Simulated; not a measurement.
Molecular dynamics of AlBH₃ClOF₂ (part 1 of 3)

System: AlBH₃ClOF₂.
Method: RKS PBE/cc-pVDZ.

It belongs to a series of runs on one base structure; here: dynamics from the highest image of the converged band. Figures and captions count atoms from 1; the log counts them from 0 in places.

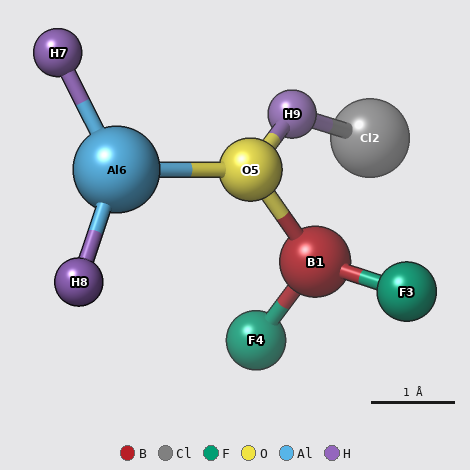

**Figure 1.** The starting structure (ball-and-stick view, seen at a tilt; atoms are numbered from 1 in the order of the input). Sticks mark near contacts.

**The input**
```yaml
crystal:
  periodic: [false, false, false]
  atoms:
    - { symbol: B, position_ang: [-0.125613, -0.228834, 0.075901] }
    - { symbol: Cl, position_ang: [0.424117, -0.041028, 2.259472] }
    - { symbol: F, position_ang: [0.827302, 0.432401, -0.606199] }
    - { symbol: F, position_ang: [-1.414524, 0.167716, -0.050187] }
    - { symbol: O, position_ang: [0.079032, -1.677302, 0.276979] }
    - { symbol: Al, position_ang: [-0.802671, -3.080558, -0.425971] }
    - { symbol: H, position_ang: [-0.675563, -4.393481, 0.460317] }
    - { symbol: H, position_ang: [-1.517112, -2.832131, -1.822927] }
    - { symbol: H, position_ang: [0.381432, -1.359481, 1.446814] }
basis:
  gaussian: { orbitals: cc-pVDZ }
hamiltonian:
  xc: pbe
md:
  timestep: 0.5
  n_steps: 200
  ensemble: nve
  temperature: 100.0
  initial_velocities: maxwell_boltzmann
  seed: 10891
```

Command:
```bash
dft run input.yaml --threads 2 --pin off --max-ram 3072MiB --backend cpu --events-out ev --progress --plain --runs-dir out
```

**The program's output**
```
Engine: dft, x86_64-unknown-linux-gnu
Functional definition: PBE
  parameter kappa = 0.804
  parameter beta = 0.06672455060314922
  exchange = pbe_x(kappa = kappa, mu = beta*pi^2/3)
  correlation = pbe_c(beta = beta)
1252 factors; their error is unknown
mean field evaluation 1: about -27307.4379 eV, gradient 6.0e1 eV
mean field evaluation 2: about -27272.3931 eV, gradient 1.4e2 eV
mean field evaluation 4: about -27313.3881 eV, gradient 1.0e1 eV
mean field evaluation 8: about -27313.5709 eV, gradient 1.8e-1 eV
mean field evaluation 16: about -27313.4910 eV, gradient 2.9e-4 eV
mean field -27313.49103329 eV, -1003.7522817243 hartree, gradient 3.3e-5 eV, S^2 0.000000; 0 other end points of the search recorded, 0 dependent functions left out
the calculation of the forces begins
reference -27313.49107630 eV, -1003.7522833047 hartree; 32, 32 occupied and 75, 75 virtual orbitals, 1252 factors
md step     0: t =     0.00 fs  T =   100.0 K  F+E_penalty+E_count = -27313.49103329 eV  E_kin = 0.090482 eV  conserved = -27313.40055129 eV  (29 SCF iters)
these checks for a lower state are left out or cut short: starts, cluster_reference, orbital_swaps, neighbouring_geometries, increment
1252 factors; their error is unknown
mean field -27313.49050317 eV, -1003.7522622427 hartree, gradient 2.2e-5 eV, S^2 0.000000; 0 other end points of the search recorded, 0 dependent functions left out
the calculation of the forces begins
reference -27313.49054618 eV, -1003.7522638234 hartree; 32, 32 occupied and 75, 75 virtual orbitals, 1252 factors
md step     1: t =     0.50 fs  T =    99.4 K  F+E_penalty+E_count = -27313.49050317 eV  E_kin = 0.089952 eV  conserved = -27313.40055124 eV  (31 SCF iters)
[... from here on the SCF iterations and repeated set-up lines of each step are left out, up to the last step ...]
md step     2: t =     1.00 fs  T =    97.8 K  F+E_penalty+E_count = -27313.48902648 eV  E_kin = 0.088479 eV  conserved = -27313.40054719 eV  (31 SCF iters)
md step     3: t =     1.50 fs  T =    95.2 K  F+E_penalty+E_count = -27313.48667466 eV  E_kin = 0.086135 eV  conserved = -27313.40053962 eV  (31 SCF iters)
md step     4: t =     2.00 fs  T =    91.8 K  F+E_penalty+E_count = -27313.48357683 eV  E_kin = 0.083048 eV  conserved = -27313.40052887 eV  (31 SCF iters)
md step     5: t =     2.50 fs  T =    87.7 K  F+E_penalty+E_count = -27313.47991124 eV  E_kin = 0.079395 eV  conserved = -27313.40051588 eV  (31 SCF iters)
md step     6: t =     3.00 fs  T =    83.3 K  F+E_penalty+E_count = -27313.47589109 eV  E_kin = 0.075389 eV  conserved = -27313.40050168 eV  (31 SCF iters)
md step     7: t =     3.50 fs  T =    78.8 K  F+E_penalty+E_count = -27313.47174817 eV  E_kin = 0.071261 eV  conserved = -27313.40048732 eV  (31 SCF iters)
md step     8: t =     4.00 fs  T =    74.3 K  F+E_penalty+E_count = -27313.46771523 eV  E_kin = 0.067241 eV  conserved = -27313.40047399 eV  (31 SCF iters)
md step     9: t =     4.50 fs  T =    70.2 K  F+E_penalty+E_count = -27313.46400846 eV  E_kin = 0.063546 eV  conserved = -27313.40046259 eV  (31 SCF iters)
md step    10: t =     5.00 fs  T =    66.7 K  F+E_penalty+E_count = -27313.46081269 eV  E_kin = 0.060359 eV  conserved = -27313.40045385 eV  (31 SCF iters)
md step    11: t =     5.50 fs  T =    63.9 K  F+E_penalty+E_count = -27313.45826977 eV  E_kin = 0.057822 eV  conserved = -27313.40044805 eV  (31 SCF iters)
md step    12: t =     6.00 fs  T =    61.9 K  F+E_penalty+E_count = -27313.45647234 eV  E_kin = 0.056027 eV  conserved = -27313.40044560 eV  (31 SCF iters)
md step    13: t =     6.50 fs  T =    60.8 K  F+E_penalty+E_count = -27313.45546102 eV  E_kin = 0.055015 eV  conserved = -27313.40044608 eV  (31 SCF iters)
md step    14: t =     7.00 fs  T =    60.5 K  F+E_penalty+E_count = -27313.45522825 eV  E_kin = 0.054779 eV  conserved = -27313.40044926 eV  (31 SCF iters)
md step    15: t =     7.50 fs  T =    61.1 K  F+E_penalty+E_count = -27313.45572445 eV  E_kin = 0.055270 eV  conserved = -27313.40045435 eV  (31 SCF iters)
md step    16: t =     8.00 fs  T =    62.3 K  F+E_penalty+E_count = -27313.45686885 eV  E_kin = 0.056408 eV  conserved = -27313.40046068 eV  (31 SCF iters)
md step    17: t =     8.50 fs  T =    64.2 K  F+E_penalty+E_count = -27313.45856120 eV  E_kin = 0.058094 eV  conserved = -27313.40046743 eV  (30 SCF iters)
md step    18: t =     9.00 fs  T =    66.6 K  F+E_penalty+E_count = -27313.46069463 eV  E_kin = 0.060221 eV  conserved = -27313.40047379 eV  (30 SCF iters)
md step    19: t =     9.50 fs  T =    69.3 K  F+E_penalty+E_count = -27313.46316790 eV  E_kin = 0.062689 eV  conserved = -27313.40047912 eV  (31 SCF iters)
md step    20: t =    10.00 fs  T =    72.3 K  F+E_penalty+E_count = -27313.46589583 eV  E_kin = 0.065413 eV  conserved = -27313.40048290 eV  (31 SCF iters)
md step    21: t =    10.50 fs  T =    75.5 K  F+E_penalty+E_count = -27313.46881748 eV  E_kin = 0.068333 eV  conserved = -27313.40048489 eV  (31 SCF iters)
md step    22: t =    11.00 fs  T =    78.9 K  F+E_penalty+E_count = -27313.47190082 eV  E_kin = 0.071416 eV  conserved = -27313.40048486 eV  (31 SCF iters)
md step    23: t =    11.50 fs  T =    82.5 K  F+E_penalty+E_count = -27313.47514473 eV  E_kin = 0.074662 eV  conserved = -27313.40048298 eV  (31 SCF iters)
md step    24: t =    12.00 fs  T =    86.3 K  F+E_penalty+E_count = -27313.47857731 eV  E_kin = 0.078098 eV  conserved = -27313.40047951 eV  (31 SCF iters)
md step    25: t =    12.50 fs  T =    90.4 K  F+E_penalty+E_count = -27313.48225162 eV  E_kin = 0.081777 eV  conserved = -27313.40047486 eV  (31 SCF iters)
md step    26: t =    13.00 fs  T =    94.8 K  F+E_penalty+E_count = -27313.48623937 eV  E_kin = 0.085770 eV  conserved = -27313.40046948 eV  (31 SCF iters)
md step    27: t =    13.50 fs  T =    99.6 K  F+E_penalty+E_count = -27313.49062345 eV  E_kin = 0.090159 eV  conserved = -27313.40046397 eV  (31 SCF iters)
md step    28: t =    14.00 fs  T =   105.0 K  F+E_penalty+E_count = -27313.49548974 eV  E_kin = 0.095031 eV  conserved = -27313.40045881 eV  (31 SCF iters)
md step    29: t =    14.50 fs  T =   111.0 K  F+E_penalty+E_count = -27313.50091957 eV  E_kin = 0.100465 eV  conserved = -27313.40045442 eV  (31 SCF iters)
md step    30: t =    15.00 fs  T =   117.7 K  F+E_penalty+E_count = -27313.50698287 eV  E_kin = 0.106532 eV  conserved = -27313.40045121 eV  (31 SCF iters)
md step    31: t =    15.50 fs  T =   125.2 K  F+E_penalty+E_count = -27313.51373243 eV  E_kin = 0.113283 eV  conserved = -27313.40044953 eV  (31 SCF iters)
md step    32: t =    16.00 fs  T =   133.5 K  F+E_penalty+E_count = -27313.52119931 eV  E_kin = 0.120750 eV  conserved = -27313.40044963 eV  (30 SCF iters)
md step    33: t =    16.50 fs  T =   142.5 K  F+E_penalty+E_count = -27313.52938925 eV  E_kin = 0.128938 eV  conserved = -27313.40045173 eV  (31 SCF iters)
md step    34: t =    17.00 fs  T =   152.3 K  F+E_penalty+E_count = -27313.53828015 eV  E_kin = 0.137824 eV  conserved = -27313.40045594 eV  (29 SCF iters)
md step    35: t =    17.50 fs  T =   162.9 K  F+E_penalty+E_count = -27313.54782094 eV  E_kin = 0.147359 eV  conserved = -27313.40046233 eV  (30 SCF iters)
md step    36: t =    18.00 fs  T =   174.0 K  F+E_penalty+E_count = -27313.55793231 eV  E_kin = 0.157462 eV  conserved = -27313.40047050 eV  (30 SCF iters)
md step    37: t =    18.50 fs  T =   185.7 K  F+E_penalty+E_count = -27313.56851204 eV  E_kin = 0.168032 eV  conserved = -27313.40048003 eV  (30 SCF iters)
md step    38: t =    19.00 fs  T =   197.8 K  F+E_penalty+E_count = -27313.57944513 eV  E_kin = 0.178955 eV  conserved = -27313.40048979 eV  (28 SCF iters)
md step    39: t =    19.50 fs  T =   210.1 K  F+E_penalty+E_count = -27313.59062199 eV  E_kin = 0.190124 eV  conserved = -27313.40049818 eV  (29 SCF iters)
md step    40: t =    20.00 fs  T =   222.7 K  F+E_penalty+E_count = -27313.60196287 eV  E_kin = 0.201460 eV  conserved = -27313.40050301 eV  (28 SCF iters)
md step    41: t =    20.50 fs  T =   235.3 K  F+E_penalty+E_count = -27313.61344540 eV  E_kin = 0.212943 eV  conserved = -27313.40050289 eV  (29 SCF iters)
md step    42: t =    21.00 fs  T =   248.3 K  F+E_penalty+E_count = -27313.62512296 eV  E_kin = 0.224625 eV  conserved = -27313.40049790 eV  (29 SCF iters)
md step    43: t =    21.50 fs  T =   261.5 K  F+E_penalty+E_count = -27313.63712069 eV  E_kin = 0.236631 eV  conserved = -27313.40048988 eV  (28 SCF iters)
md step    44: t =    22.00 fs  T =   275.3 K  F+E_penalty+E_count = -27313.64959814 eV  E_kin = 0.249115 eV  conserved = -27313.40048363 eV  (28 SCF iters)
md step    45: t =    22.50 fs  T =   289.8 K  F+E_penalty+E_count = -27313.66267526 eV  E_kin = 0.262190 eV  conserved = -27313.40048571 eV  (28 SCF iters)
md step    46: t =    23.00 fs  T =   304.9 K  F+E_penalty+E_count = -27313.67633875 eV  E_kin = 0.275839 eV  conserved = -27313.40050001 eV  (29 SCF iters)
md step    47: t =    23.50 fs  T =   320.3 K  F+E_penalty+E_count = -27313.69037332 eV  E_kin = 0.289845 eV  conserved = -27313.40052843 eV  (28 SCF iters)
md step    48: t =    24.00 fs  T =   335.7 K  F+E_penalty+E_count = -27313.70434658 eV  E_kin = 0.303780 eV  conserved = -27313.40056642 eV  (28 SCF iters)
md step    49: t =    24.50 fs  T =   350.4 K  F+E_penalty+E_count = -27313.71768022 eV  E_kin = 0.317075 eV  conserved = -27313.40060544 eV  (29 SCF iters)
md step    50: t =    25.00 fs  T =   363.8 K  F+E_penalty+E_count = -27313.72978647 eV  E_kin = 0.329151 eV  conserved = -27313.40063527 eV  (29 SCF iters)
md step    51: t =    25.50 fs  T =   375.3 K  F+E_penalty+E_count = -27313.74022604 eV  E_kin = 0.339578 eV  conserved = -27313.40064810 eV  (29 SCF iters)
md step    52: t =    26.00 fs  T =   384.8 K  F+E_penalty+E_count = -27313.74882877 eV  E_kin = 0.348188 eV  conserved = -27313.40064122 eV  (29 SCF iters)
md step    53: t =    26.50 fs  T =   392.5 K  F+E_penalty+E_count = -27313.75573385 eV  E_kin = 0.355117 eV  conserved = -27313.40061719 eV  (29 SCF iters)
md step    54: t =    27.00 fs  T =   398.7 K  F+E_penalty+E_count = -27313.76134101 eV  E_kin = 0.360756 eV  conserved = -27313.40058485 eV  (29 SCF iters)
md step    55: t =    27.50 fs  T =   404.1 K  F+E_penalty+E_count = -27313.76618275 eV  E_kin = 0.365628 eV  conserved = -27313.40055438 eV  (27 SCF iters)
md step    56: t =    28.00 fs  T =   409.2 K  F+E_penalty+E_count = -27313.77076276 eV  E_kin = 0.370227 eV  conserved = -27313.40053527 eV  (28 SCF iters)
md step    57: t =    28.50 fs  T =   414.3 K  F+E_penalty+E_count = -27313.77540165 eV  E_kin = 0.374867 eV  conserved = -27313.40053439 eV  (28 SCF iters)
md step    58: t =    29.00 fs  T =   419.5 K  F+E_penalty+E_count = -27313.78013163 eV  E_kin = 0.379578 eV  conserved = -27313.40055346 eV  (28 SCF iters)
md step    59: t =    29.50 fs  T =   424.5 K  F+E_penalty+E_count = -27313.78467616 eV  E_kin = 0.384090 eV  conserved = -27313.40058647 eV  (28 SCF iters)
md step    60: t =    30.00 fs  T =   428.7 K  F+E_penalty+E_count = -27313.78853955 eV  E_kin = 0.387917 eV  conserved = -27313.40062224 eV  (28 SCF iters)
md step    61: t =    30.50 fs  T =   431.6 K  F+E_penalty+E_count = -27313.79119135 eV  E_kin = 0.390546 eV  conserved = -27313.40064504 eV  (29 SCF iters)
md step    62: t =    31.00 fs  T =   432.9 K  F+E_penalty+E_count = -27313.79230554 eV  E_kin = 0.391663 eV  conserved = -27313.40064225 eV  (30 SCF iters)
md step    63: t =    31.50 fs  T =   432.5 K  F+E_penalty+E_count = -27313.79195320 eV  E_kin = 0.391343 eV  conserved = -27313.40061049 eV  (30 SCF iters)
md step    64: t =    32.00 fs  T =   431.1 K  F+E_penalty+E_count = -27313.79064263 eV  E_kin = 0.390081 eV  conserved = -27313.40056162 eV  (29 SCF iters)
md step    65: t =    32.50 fs  T =   429.5 K  F+E_penalty+E_count = -27313.78913660 eV  E_kin = 0.388618 eV  conserved = -27313.40051862 eV  (29 SCF iters)
md step    66: t =    33.00 fs  T =   428.4 K  F+E_penalty+E_count = -27313.78810262 eV  E_kin = 0.387599 eV  conserved = -27313.40050405 eV  (29 SCF iters)
md step    67: t =    33.50 fs  T =   428.0 K  F+E_penalty+E_count = -27313.78777291 eV  E_kin = 0.387246 eV  conserved = -27313.40052663 eV  (29 SCF iters)
md step    68: t =    34.00 fs  T =   428.0 K  F+E_penalty+E_count = -27313.78781892 eV  E_kin = 0.387245 eV  conserved = -27313.40057415 eV  (29 SCF iters)
md step    69: t =    34.50 fs  T =   427.6 K  F+E_penalty+E_count = -27313.78753228 eV  E_kin = 0.386911 eV  conserved = -27313.40062168 eV  (29 SCF iters)
md step    70: t =    35.00 fs  T =   426.1 K  F+E_penalty+E_count = -27313.78620592 eV  E_kin = 0.385561 eV  conserved = -27313.40064517 eV  (29 SCF iters)
md step    71: t =    35.50 fs  T =   423.1 K  F+E_penalty+E_count = -27313.78350162 eV  E_kin = 0.382868 eV  conserved = -27313.40063341 eV  (30 SCF iters)
md step    72: t =    36.00 fs  T =   418.9 K  F+E_penalty+E_count = -27313.77962127 eV  E_kin = 0.379029 eV  conserved = -27313.40059206 eV  (29 SCF iters)
md step    73: t =    36.50 fs  T =   414.1 K  F+E_penalty+E_count = -27313.77522637 eV  E_kin = 0.374688 eV  conserved = -27313.40053804 eV  (29 SCF iters)
md step    74: t =    37.00 fs  T =   409.7 K  F+E_penalty+E_count = -27313.77117829 eV  E_kin = 0.370687 eV  conserved = -27313.40049124 eV  (29 SCF iters)
md step    75: t =    37.50 fs  T =   406.4 K  F+E_penalty+E_count = -27313.76822367 eV  E_kin = 0.367756 eV  conserved = -27313.40046798 eV  (29 SCF iters)
md step    76: t =    38.00 fs  T =   404.8 K  F+E_penalty+E_count = -27313.76673810 eV  E_kin = 0.366262 eV  conserved = -27313.40047574 eV  (29 SCF iters)
md step    77: t =    38.50 fs  T =   404.6 K  F+E_penalty+E_count = -27313.76660693 eV  E_kin = 0.366095 eV  conserved = -27313.40051163 eV  (29 SCF iters)
md step    78: t =    39.00 fs  T =   405.3 K  F+E_penalty+E_count = -27313.76727457 eV  E_kin = 0.366712 eV  conserved = -27313.40056220 eV  (28 SCF iters)
md step    79: t =    39.50 fs  T =   406.0 K  F+E_penalty+E_count = -27313.76795651 eV  E_kin = 0.367349 eV  conserved = -27313.40060794 eV  (29 SCF iters)
md step    80: t =    40.00 fs  T =   406.0 K  F+E_penalty+E_count = -27313.76795211 eV  E_kin = 0.367323 eV  conserved = -27313.40062879 eV  (29 SCF iters)
md step    81: t =    40.50 fs  T =   404.9 K  F+E_penalty+E_count = -27313.76695249 eV  E_kin = 0.366338 eV  conserved = -27313.40061434 eV  (29 SCF iters)
md step    82: t =    41.00 fs  T =   403.0 K  F+E_penalty+E_count = -27313.76519590 eV  E_kin = 0.364625 eV  conserved = -27313.40057093 eV  (29 SCF iters)
md step    83: t =    41.50 fs  T =   401.0 K  F+E_penalty+E_count = -27313.76336001 eV  E_kin = 0.362838 eV  conserved = -27313.40052224 eV  (29 SCF iters)
md step    84: t =    42.00 fs  T =   399.7 K  F+E_penalty+E_count = -27313.76219747 eV  E_kin = 0.361700 eV  conserved = -27313.40049734 eV  (29 SCF iters)
md step    85: t =    42.50 fs  T =   399.6 K  F+E_penalty+E_count = -27313.76209286 eV  E_kin = 0.361579 eV  conserved = -27313.40051370 eV  (29 SCF iters)
md step    86: t =    43.00 fs  T =   400.3 K  F+E_penalty+E_count = -27313.76280299 eV  E_kin = 0.362238 eV  conserved = -27313.40056491 eV  (29 SCF iters)
md step    87: t =    43.50 fs  T =   401.1 K  F+E_penalty+E_count = -27313.76355420 eV  E_kin = 0.362930 eV  conserved = -27313.40062448 eV  (29 SCF iters)
md step    88: t =    44.00 fs  T =   400.9 K  F+E_penalty+E_count = -27313.76344124 eV  E_kin = 0.362779 eV  conserved = -27313.40066223 eV  (29 SCF iters)
md step    89: t =    44.50 fs  T =   399.2 K  F+E_penalty+E_count = -27313.76188766 eV  E_kin = 0.361226 eV  conserved = -27313.40066127 eV  (29 SCF iters)
md step    90: t =    45.00 fs  T =   396.0 K  F+E_penalty+E_count = -27313.75891687 eV  E_kin = 0.358294 eV  conserved = -27313.40062300 eV  (29 SCF iters)
md step    91: t =    45.50 fs  T =   391.9 K  F+E_penalty+E_count = -27313.75513231 eV  E_kin = 0.354568 eV  conserved = -27313.40056454 eV  (29 SCF iters)
md step    92: t =    46.00 fs  T =   387.9 K  F+E_penalty+E_count = -27313.75145707 eV  E_kin = 0.350949 eV  conserved = -27313.40050853 eV  (29 SCF iters)
md step    93: t =    46.50 fs  T =   384.9 K  F+E_penalty+E_count = -27313.74877825 eV  E_kin = 0.348303 eV  conserved = -27313.40047475 eV  (29 SCF iters)
md step    94: t =    47.00 fs  T =   383.7 K  F+E_penalty+E_count = -27313.74763476 eV  E_kin = 0.347161 eV  conserved = -27313.40047376 eV  (29 SCF iters)
md step    95: t =    47.50 fs  T =   384.1 K  F+E_penalty+E_count = -27313.74804721 eV  E_kin = 0.347543 eV  conserved = -27313.40050462 eV  (29 SCF iters)
md step    96: t =    48.00 fs  T =   385.7 K  F+E_penalty+E_count = -27313.74953351 eV  E_kin = 0.348978 eV  conserved = -27313.40055510 eV  (29 SCF iters)
md step    97: t =    48.50 fs  T =   387.6 K  F+E_penalty+E_count = -27313.75130682 eV  E_kin = 0.350702 eV  conserved = -27313.40060439 eV  (30 SCF iters)
md step    98: t =    49.00 fs  T =   389.0 K  F+E_penalty+E_count = -27313.75260357 eV  E_kin = 0.351973 eV  conserved = -27313.40063065 eV  (29 SCF iters)
md step    99: t =    49.50 fs  T =   389.5 K  F+E_penalty+E_count = -27313.75302816 eV  E_kin = 0.352409 eV  conserved = -27313.40061958 eV  (29 SCF iters)
md step   100: t =    50.00 fs  T =   389.2 K  F+E_penalty+E_count = -27313.75276554 eV  E_kin = 0.352191 eV  conserved = -27313.40057451 eV  (29 SCF iters)
md step   101: t =    50.50 fs  T =   389.0 K  F+E_penalty+E_count = -27313.75252239 eV  E_kin = 0.352005 eV  conserved = -27313.40051743 eV  (30 SCF iters)
md step   102: t =    51.00 fs  T =   389.8 K  F+E_penalty+E_count = -27313.75318047 eV  E_kin = 0.352700 eV  conserved = -27313.40048001 eV  (30 SCF iters)
md step   103: t =    51.50 fs  T =   392.2 K  F+E_penalty+E_count = -27313.75531693 eV  E_kin = 0.354833 eV  conserved = -27313.40048399 eV  (29 SCF iters)
md step   104: t =    52.00 fs  T =   396.0 K  F+E_penalty+E_count = -27313.75887442 eV  E_kin = 0.358347 eV  conserved = -27313.40052730 eV  (30 SCF iters)
md step   105: t =    52.50 fs  T =   400.7 K  F+E_penalty+E_count = -27313.76319090 eV  E_kin = 0.362605 eV  conserved = -27313.40058540 eV  (30 SCF iters)
md step   106: t =    53.00 fs  T =   405.3 K  F+E_penalty+E_count = -27313.76737030 eV  E_kin = 0.366743 eV  conserved = -27313.40062687 eV  (29 SCF iters)
```

Time and hardware: the PBE/cc-pVDZ dynamics run behind this (9 atoms in its input) took 6.3 min on 2 threads of Intel Xeon at 2.6 GHz (Ice Lake), with a peak memory of 0.18 GiB. The host was shared with other jobs. The program was a development build.
